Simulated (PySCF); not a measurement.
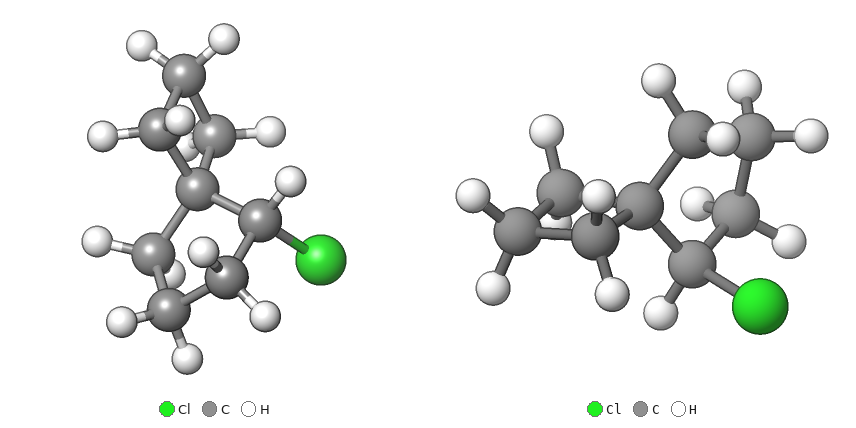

Both panels show the same species.

The geometry was computed by an optimisation with GFN2-xTB. No frequency run is at hand to confirm it as a minimum.

Count the atoms of each element.

Answer. C8H13Cl, 22 atoms: 8 carbon, 13 hydrogen and 1 chlorine.

What is the point group of this geometry?

Answer. C1.

Count the bonded pairs by element.

Answer. 13 C–H, 9 C–C, 1 C–Cl.

Give a SMILES string for it.

Answer. Cl[C@@H]1CCCC12CCC2

The parts below concern this one geometry. Atoms keep their numbers from picture to picture.

### Ring current

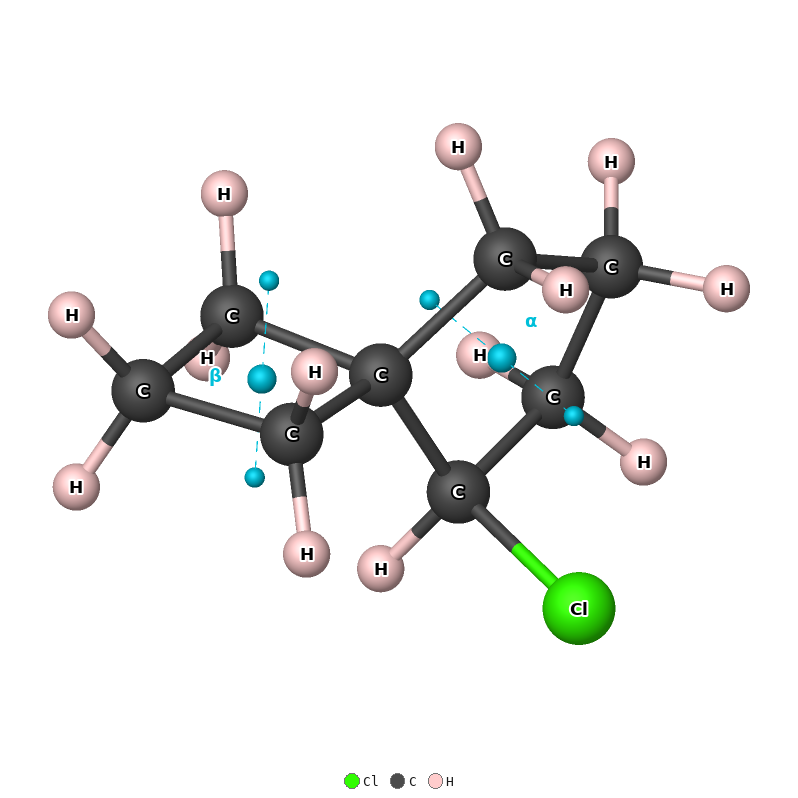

The small points mark where nucleus-independent chemical shifts (NICS) were computed: at the centre of each lettered ring and 1 Å above and below it. No frequency run is at hand to confirm it as a minimum. Level of theory: GIAO PBE0/pcSseg-1 NMR shielding, non-relativistic, gas phase (PySCF 2.14.0).

Give NICS(0), NICS(1) and the out-of-plane component NICS(1)zz for each ring (means of the two sides).

```csv
ring,members,NICS(0),NICS(1),NICS(1)zz
α,C5,−5.5,−4.6,−5.4
β,C4,−0.2,0.0,4.6
```

Values in ppm.

What do the values say about the ring currents?

Answer. Ring α: weak, as in a non-aromatic ring. NICS is one index among several.

### Electronic properties

No frequency run is at hand to confirm it as a minimum. Properties computed with PBE0/pcSseg-1, gas phase (PySCF 2.14.0).

What is the HOMO–LUMO gap?

Answer. 9.15 eV.

What is the dipole moment?

Answer. 2.09 D.

What is the HOMO energy (Kohn–Sham orbital)?

Answer. −8.10 eV.

### Charges

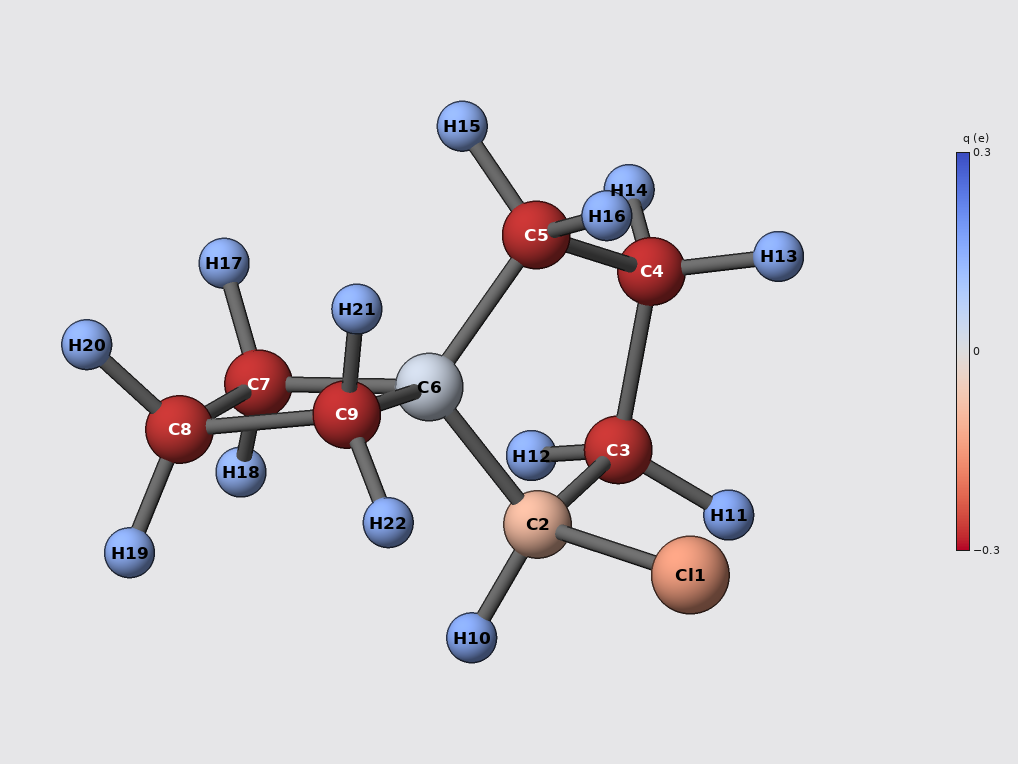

Atoms are coloured by their IAO charges. No frequency run is at hand to confirm it as a minimum. Method: PBE0/pcSseg-1, gas phase (PySCF 2.14.0).

Give the IAO charges atom by atom.

```json
{"atom": "Cl1", "value (e)": "−0.14"}
{"atom": "C2", "value (e)": "−0.09"}
{"atom": "C3", "value (e)": "−0.27"}
{"atom": "C4", "value (e)": "−0.27"}
{"atom": "C5", "value (e)": "−0.27"}
{"atom": "C6", "value (e)": "0.03"}
{"atom": "C7", "value (e)": "−0.27"}
{"atom": "C8", "value (e)": "−0.27"}
{"atom": "C9", "value (e)": "−0.27"}
{"atom": "H10", "value (e)": "0.15"}
{"atom": "H11", "value (e)": "0.15"}
{"atom": "H12", "value (e)": "0.14"}
{"atom": "H13", "value (e)": "0.14"}
{"atom": "H14", "value (e)": "0.14"}
{"atom": "H15", "value (e)": "0.13"}
{"atom": "H16", "value (e)": "0.14"}
{"atom": "H17", "value (e)": "0.14"}
{"atom": "H18", "value (e)": "0.13"}
{"atom": "H19", "value (e)": "0.14"}
{"atom": "H20", "value (e)": "0.14"}
{"atom": "H21", "value (e)": "0.14"}
{"atom": "H22", "value (e)": "0.14"}
```

### NMR shielding

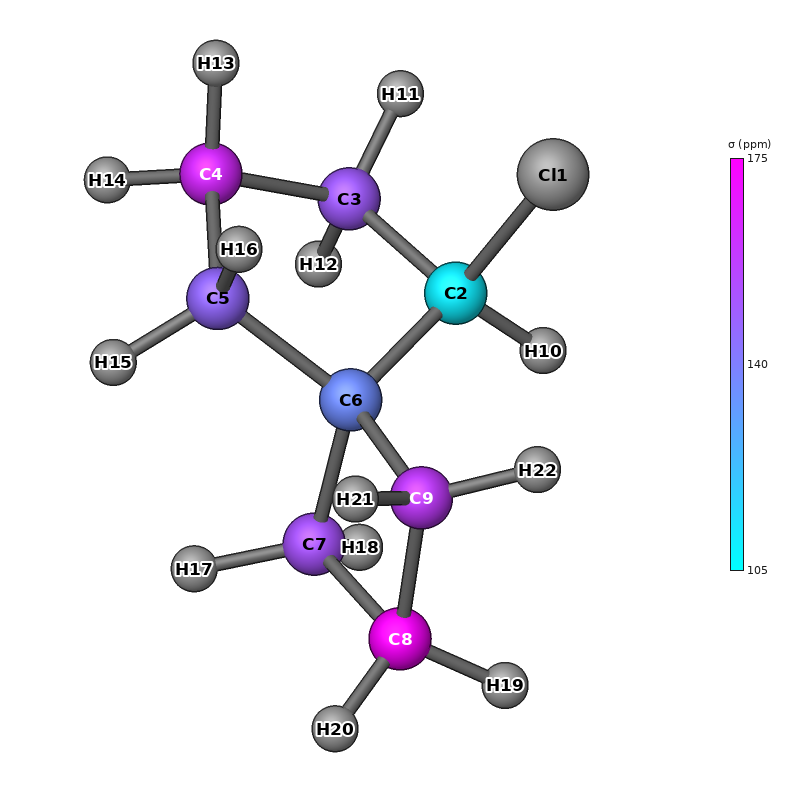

Atoms are coloured by their isotropic NMR shieldings (C only, the others grey). No frequency run is at hand to confirm it as a minimum. Properties computed with GIAO PBE0/pcSseg-1 NMR shielding, non-relativistic, gas phase (PySCF 2.14.0).

Give the isotropic NMR shieldings of the C atoms atom by atom.

| atom | σ (ppm) |
| --- | --- |
| C2 | 109.8 |
| C3 | 149.5 |
| C4 | 163.7 |
| C5 | 145.8 |
| C6 | 136.2 |
| C7 | 151.5 |
| C8 | 174.2 |
| C9 | 158.6 |

Time and hardware: the PBE0/pcSseg-1 NMR shielding run behind this (22 atoms in its input) took 44 s of wall time on one thread (processor not recorded).
